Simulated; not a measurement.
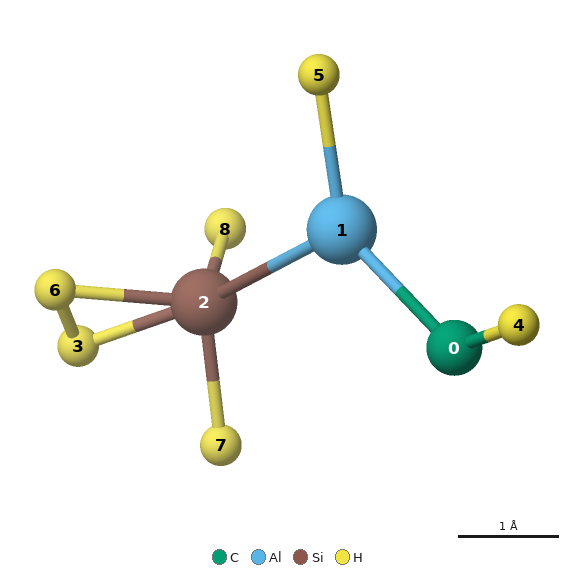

The structure as it stands in the input. Atoms are numbered from 0, in the order of the input.

The calculation was set up as follows.

```yaml
crystal:
  periodic: [false, false, false]
  atoms:
    - {symbol: C, position_ang: [-1.140420, 1.015185, -1.456866]}
    - {symbol: Al, position_ang: [0.058651, 1.000664, -0.071352]}
    - {symbol: Si, position_ang: [0.711258, -1.149955, 0.979579]}
    - {symbol: H, position_ang: [1.660781, -2.201207, 1.077940]}
    - {symbol: H, position_ang: [-1.486780, 1.909531, -1.978891]}
    - {symbol: H, position_ang: [0.795236, 2.278846, 0.602628]}
    - {symbol: H, position_ang: [2.179705, -1.498048, 0.933646]}
    - {symbol: H, position_ang: [0.059919, -2.373241, 0.392582]}
    - {symbol: H, position_ang: [0.417842, -1.289519, 2.454069]}
basis:
  gaussian: {orbitals: def2-SVPD}
total_charge: -1
hamiltonian: {xc: pbe, dispersion: d4}
relax: {f_tol: 0.03, max_steps: 250}
```

Command:

```sh
dft run in.yaml --threads 2 --pin off --events-out ev --progress --plain --max-ram 4352MiB
```

What the program printed (its end):

```
mean field -15592.50019684 eV, -573.0138132577 hartree, gradient 1.8e-5 eV, S^2 0.000000; 1 other end points of the search recorded, 0 dependent functions left out
the calculation of the forces begins
reference -15592.50025631 eV, -573.0138154430 hartree; 20, 20 occupied and 96, 96 virtual orbitals, 1010 factors
Total energy: -15592.69701115 eV, -573.0210460503 hartree
Atom 0 at    -1.039473     0.813245    -0.386363 Å, force    -0.020803    -0.000126    -0.007643 eV/Å
Atom 1 at     0.647797     1.460757     0.018655 Å, force     0.026313     0.007042     0.007358 eV/Å
Atom 2 at    -0.172792    -0.721085     0.247233 Å, force     0.000458    -0.014082     0.003438 eV/Å
Atom 3 at     2.673026    -2.386344     1.608715 Å, force     0.000839    -0.002176    -0.000337 eV/Å
Atom 4 at    -2.068933     0.968609    -0.759384 Å, force    -0.002680    -0.001352    -0.001070 eV/Å
Atom 5 at     1.639936     2.746283     0.050155 Å, force    -0.001911     0.005610    -0.001394 eV/Å
Atom 6 at     2.238141    -1.809427     1.322603 Å, force    -0.000396     0.001438    -0.000315 eV/Å
Atom 7 at     0.029153    -1.939306    -0.679576 Å, force    -0.001874     0.002234     0.003193 eV/Å
Atom 8 at    -0.690663    -1.440476     1.511297 Å, force     0.000054     0.001412    -0.003230 eV/Å
Dipole moment:     0.061404     0.053900     0.008482 e Å
```

The calculation behind this (9 atoms in its input) took 71 s of wall time on 2 threads of Arm Neoverse V1. The host was shared with other jobs. The program was a development build.
